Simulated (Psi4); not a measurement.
Single-point calculation, with input and output: AlHBrO

AlHBrO, multiplicity 2, computed with wB97X-D/def2-SVP, UKS (Psi4 1.11).

The geometry comes from this level: PBE0-D4/def2-TZVP.

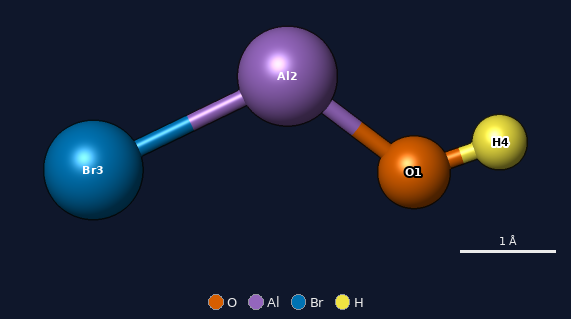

Fig. 1: The structure as given in the input (ball-and-stick view, seen on its broad side; atoms are numbered from 1 in the order of the input). Sticks mark near contacts. Bond lengths as drawn: Al–Br 2.27 Å, Al–O 1.69 Å and H–O 0.96 Å.

**Summary**

| quantity | value |
| --- | --- |
| outcome | converged |
| total energy | −2892.685371 hartree |
| dispersion energy | −0.000492 hartree |
| basis functions | 69 |
| ⟨S²⟩ | 0.752 |
| dipole moment | 2.95 D |
| hardware | 1 thread of Intel Xeon @ 2.90GHz (Ice Lake), 192 GiB of memory available, shared host |
| wall time | 4.2 s |
| peak memory | 0.27 GiB |

**Remarks**

These settings are looser than, or depart from, a standard set-up, so the numbers are not reference values for this system.

**Input file (job.in)**
```
memory 1600 mb

molecule {
  0 2
  O     -0.417900     0.558200    -0.729100
  Al    -0.100700    -0.215000     0.745000
  Br     1.740900    -1.539700     0.836000
  H     -1.166700     1.136400    -0.872200
  units angstrom
  symmetry c1
}

set basis def2-SVP
set reference uks
set puream true
set scf_type pk
set dft_radial_points 15
set dft_spherical_points 26
set maxiter 150

result, w = energy('wb97x-d', return_wfn=True)
print_variables()
```

Command:
```bash
psi4 job.in job.out -n 1
```

**The program's output**
```
Psi4 1.11 release

   => Loading Basis Set <=

    Name: DEF2-SVP
    Role: ORBITAL
    Keyword: BASIS

   => WB97X-D: Empirical Dispersion <=

    Chai and Head-Gordon Dispersion Correction

        s6 =       1.000000

         ---------------------------------------------------------
                                   SCF
                              UKS Reference
                        1 Threads,   1525 MiB Core
         ---------------------------------------------------------

  ==> Geometry <==

    Molecular point group: c1
    Full point group: C1

    Geometry (in Angstrom), charge = 0, multiplicity = 2:

       Center              X                  Y                   Z               Mass
    ------------   -----------------  -----------------  -----------------  -----------------
         O           -1.449707076738     1.512109245411    -1.327427860871    15.994914619570
         AL          -1.132507076738     0.738909245411     0.146672139129    26.981538530000
         BR           0.709092923262    -0.585790754589     0.237672139129    78.918337600000
         H           -2.198507076738     2.090309245411    -1.470527860871     1.007825032230

  Running in c1 symmetry.

  Rotational constants: A =      1.02893  B =      0.07856  C =      0.07299 [cm^-1]
  Rotational constants: A =  30846.57422  B =   2355.19976  C =   2188.13140 [MHz]
  Nuclear repulsion =  193.839924876928848

  Charge       = 0
  Multiplicity = 2
  Electrons    = 57
  Nalpha       = 29
  Nbeta        = 28

  ==> Algorithm <==

  SCF Algorithm Type is PK.
  DIIS enabled.
  MOM disabled.
  Fractional occupation disabled.
  Guess Type is SAD.
  Energy threshold   = 1.00e-06
  Density threshold  = 1.00e-06
  Integral threshold = 1.00e-12

  ==> Primary Basis <==

  Basis Set: DEF2-SVP
    Blend: DEF2-SVP
    Number of shells: 29
    Number of basis functions: 69
    Number of Cartesian functions: 74
    Spherical Harmonics?: true
    Max angular momentum: 2

  ==> DFT Potential <==

   => LibXC <=

    Version 7.1.2

   => Composite Functional: WB97X-D <=

    wB97X-D Hyb-GGA Exchange-Correlation Functional

    Deriv               =              1
    GGA                 =           TRUE
    Meta                =          FALSE

    Exchange Hybrid     =           TRUE
    MP2 Hybrid          =          FALSE

   => Exchange-Correlation Functionals <=

    1.0000   wB97X-D range-separated functional

   => Exact (HF) Exchange <=

    0.7780            HF,LR [omega = 0.2000]
    0.2220               HF

   => LibXC Density Thresholds  <==

    XC_HYB_GGA_XC_WB97X_D:  1.00E-14

   => Molecular Quadrature <=

    Radial Scheme          =       TREUTLER
    Pruning Scheme         =           NONE
    Nuclear Scheme         =       TREUTLER

    Blocking Scheme        =         OCTREE
    BS radius alpha        =              1
    Pruning alpha          =              1
    Radial Points          =             15
    Spherical Points       =             26
    Total Points           =           1514
    Total Blocks           =             24
    Max Points             =            171
    Max Functions          =             67
    Weights Tolerance      =       1.00E-15

  ==> Integral Setup <==

  Using in-core PK algorithm.
   Calculation information:
      Number of atoms:                   4
      Number of AO shells:              29
      Number of primitives:             65
      Number of atomic orbitals:        74
      Number of basis functions:        69

      Integral cutoff                 1.00e-12
      Number of threads:                 1

  Performing in-core PK
  Using 8751960 doubles for integral storage.
  We computed 76467 shell quartets total.
  Whereas there are 94830 unique shell quartets.

  Computing range-separated integrals for PK
  We computed 76467 wK shell quartets total.
  Whereas there are 94830 wK unique shell quartets.

  ==> DiskJK: Disk-Based J/K Matrices <==

    J tasked:                  Yes
    K tasked:                  Yes
    wK tasked:                 Yes
    Omega:               2.000E-01
    Memory [MiB]:             1141
    Schwarz Cutoff:          1E-12

  Cached 100.0% of DFT collocation blocks in 0.002 [GiB].

  Minimum eigenvalue in the overlap matrix is 2.7616509742E-02.
  Reciprocal condition number of the overlap matrix is 7.1460113130E-03.
    Using symmetric orthogonalization.

  ==> Pre-Iterations <==

  SCF Guess: Superposition of Atomic Densities via on-the-fly atomic UHF (no occupation information).

   -------------------------
    Irrep   Nso     Nmo
   -------------------------
     A         69      69
   -------------------------
    Total      69      69
   -------------------------

  ==> Iterations <==

                        Total Energy        Delta E     RMS |[F,P]|

   @UKS iter SAD: -2890.59024132210288   -2.89059e+03   0.00000e+00
   @UKS iter   1: -2892.21869409930150   -1.62845e+00   2.13430e-02 DIIS/ADIIS
   @UKS iter   2: -2892.15624205495033    6.24520e-02   2.07510e-02 DIIS/ADIIS
   @UKS iter   3: -2892.66642965056508   -5.10188e-01   3.37446e-03 DIIS/ADIIS
   @UKS iter   4: -2892.68479188232277   -1.83622e-02   4.61698e-04 DIIS/ADIIS
   @UKS iter   5: -2892.68530921492538   -5.17333e-04   8.83068e-05 DIIS
   @UKS iter   6: -2892.68536005871147   -5.08438e-05   3.59338e-05 DIIS
   @UKS iter   7: -2892.68537013935065   -1.00806e-05   1.09679e-05 DIIS
   @UKS iter   8: -2892.68537121908957   -1.07974e-06   3.34166e-06 DIIS
   @UKS iter   9: -2892.68537132183565   -1.02746e-07   8.06739e-07 DIIS
  Energy and wave function converged.

  ==> Post-Iterations <==

   Electrons on quadrature grid:
      Nalpha   =   28.9719510173 ; deviation = -2.805e-02
      Nbeta    =   27.9732476347 ; deviation = -2.675e-02
      Ntotal   =   56.9451986520 ; deviation = -5.480e-02

   @Spin Contamination Metric:   2.442216981E-03
   @S^2 Expected:                7.500000000E-01
   @S^2 Observed:                7.524422170E-01
   @S   Expected:                5.000000000E-01
   @S   Observed:                5.000000000E-01

    Orbital Energies [Eh]
    ---------------------

    Alpha Occupied:

       1A   -483.680030     2A    -62.467962     3A    -56.342910
       4A    -56.341242     5A    -56.340843     6A    -56.206615
       7A    -19.251767     8A     -8.783762     9A     -6.634293
      10A     -6.628394    11A     -6.626890    12A     -4.291212
      13A     -2.836475    14A     -2.834445    15A     -2.832178
      16A     -2.725391    17A     -2.724066    18A     -2.723395
      19A     -2.718412    20A     -2.718365    21A     -1.073354
      22A     -0.856063    23A     -0.608374    24A     -0.471290
      25A     -0.447000    26A     -0.421419    27A     -0.384907
      28A     -0.379985    29A     -0.292110

    Alpha Virtual:

      30A      0.022257    31A      0.096934    32A      0.110486
      33A      0.171935    34A      0.195933    35A      0.336697
      36A      0.365313    37A      0.395306    38A      0.433403
      39A      0.466247    40A      0.481768    41A      0.518310
      42A      0.568770    43A      0.617102    44A      0.637579
      45A      0.657025    46A      0.692038    47A      0.745004
      48A      0.774461    49A      0.819087    50A      0.832134
      51A      0.880778    52A      1.087468    53A      1.095934
      54A      1.126437    55A      1.293893    56A      1.299324
      57A      1.551367    58A      1.811858    59A      2.319677
      60A      2.786402    61A      2.926178    62A      3.052245
      63A      3.166203    64A      3.555245    65A      3.555566
      66A      3.600344    67A      3.609754    68A      3.786582
      69A      3.794050

    Beta Occupied:

       1A   -483.679613     2A    -62.467676     3A    -56.341965
       4A    -56.341029     5A    -56.340516     6A    -56.203979
       7A    -19.249791     8A     -8.783021     9A     -6.632714
      10A     -6.628066    11A     -6.626356    12A     -4.287610
      13A     -2.834294    14A     -2.830604    15A     -2.829341
      16A     -2.724405    17A     -2.723336    18A     -2.722546
      19A     -2.718115    20A     -2.718080    21A     -1.065433
      22A     -0.849828    23A     -0.602480    24A     -0.452585
      25A     -0.431049    26A     -0.418423    27A     -0.380842
      28A     -0.378115

    Beta Virtual:

      29A     -0.064924    30A      0.037937    31A      0.106428
      32A      0.117749    33A      0.179241    34A      0.198806
      35A      0.350475    36A      0.371202    37A      0.400483
      38A      0.459378    39A      0.483993    40A      0.513218
      41A      0.538549    42A      0.581928    43A      0.621848
      44A      0.643518    45A      0.663493    46A      0.696552
      47A      0.750750    48A      0.780591    49A      0.825126
      50A      0.840222    51A      0.890092    52A      1.089716
      53A      1.103888    54A      1.134565    55A      1.299578
      56A      1.303028    57A      1.551582    58A      1.813266
      59A      2.321523    60A      2.793656    61A      2.933909
      62A      3.053822    63A      3.174738    64A      3.555415
      65A      3.555664    66A      3.600557    67A      3.610117
      68A      3.788128    69A      3.796170

    Final Occupation by Irrep:
              A
    DOCC [    28 ]
    SOCC [     1 ]
    NA   [    29 ]
    NB   [    28 ]

  @UKS Final Energy: -2892.68537132183565

   => Energetics <=

    Nuclear Repulsion Energy =            193.8399248769288477
    One-Electron Energy =               -4411.1633855850204782
    Two-Electron Energy =                1413.6017554922577801
    DFT Exchange-Correlation Energy =     -88.9631739287865173
    Empirical Dispersion Energy =          -0.0004921772149489
    VV10 Nonlocal Energy =                  0.0000000000000000
    Total Energy =                      -2892.6853713218351913

  UHF NO Occupations:
  HONO-2 :   27  A 1.9997158
  HONO-1 :   28  A 1.9992626
  HONO-0 :   29  A 1.0000000
  LUNO+0 :   30  A 0.0007374
  LUNO+1 :   31  A 0.0002842
  LUNO+2 :   32  A 0.0001527
  LUNO+3 :   33  A 0.0000149

Computation Completed

Properties will be evaluated at   0.000000,   0.000000,   0.000000 [a0]

Properties computed using the SCF density matrix

 Multipole Moments:

 ------------------------------------------------------------------------------------
     Multipole            Electronic (a.u.)      Nuclear  (a.u.)        Total (a.u.)
 ------------------------------------------------------------------------------------

 L = 1.  Multiply by 2.5417464519 to convert [e a0] to [Debye]
 Dipole X            :          6.0231042           -6.9929379           -0.9698337
 Dipole Y            :         -5.6260071            6.2178169            0.5918098
 Dipole Z            :          3.7588449           -3.5237498            0.2350952
 Magnitude           :                                                    1.1602094

 ------------------------------------------------------------------------------------

	total time  =          2 seconds =       0.03 minutes

  Variable Map:
  ----------------------------------------------------------------------------
  "CURRENT ENERGY"                       =>   -2892.685371321836
  "CURRENT REFERENCE ENERGY"             =>   -2892.685371321836
  "DD SOLVATION ENERGY"                  =>       0.000000000000
  "DFT FUNCTIONAL TOTAL ENERGY"          =>   -2892.684879144620
  "DFT TOTAL ENERGY"                     =>   -2892.685371321835
  "DFT VV10 ENERGY"                      =>       0.000000000000
  "DFT XC ENERGY"                        =>     -88.963173928787
  "DISPERSION CORRECTION ENERGY"         =>      -0.000492177215
  "GRID ELECTRONS ALPHA"                 =>      28.971951017297
  "GRID ELECTRONS BETA"                  =>      27.973247634719
  "GRID ELECTRONS TOTAL"                 =>      56.945198652016
  "NUCLEAR REPULSION ENERGY"             =>     193.839924876929
  "ONE-ELECTRON ENERGY"                  =>   -4411.163385585020
  "PCM POLARIZATION ENERGY"              =>       0.000000000000
  "PE ENERGY"                            =>       0.000000000000
  "SCF ITERATION ENERGY"                 =>   -2892.685371321836
  "SCF ITERATIONS"                       =>       9.000000000000
  "SCF TOTAL ENERGY"                     =>   -2892.685371321836
  "TWO-ELECTRON ENERGY"                  =>    1413.601755492258
  "WB97X-D DISPERSION CORRECTION ENERGY" =>      -0.000492177215
  "XC GRID RADIAL POINTS"                =>      15.000000000000
  "XC GRID SPHERICAL POINTS"             =>      26.000000000000
  "XC GRID TOTAL POINTS"                 =>    1514.000000000000

  Array Variable Map:
  ----------------------------------------------------------------------------
  "CURRENT DIPOLE"                       =>      -0.969833679556 ... 0.235095185286 1 by 3
  "SCF DIPOLE"                           =>      -0.969833679556 ... 0.235095185286 1 by 3
  "SCF TOTAL ENERGIES"                   =>   -2890.590241322103 ... -2892.685371321836 1 by 10

    Psi4 run time: 0:00:02.87
```
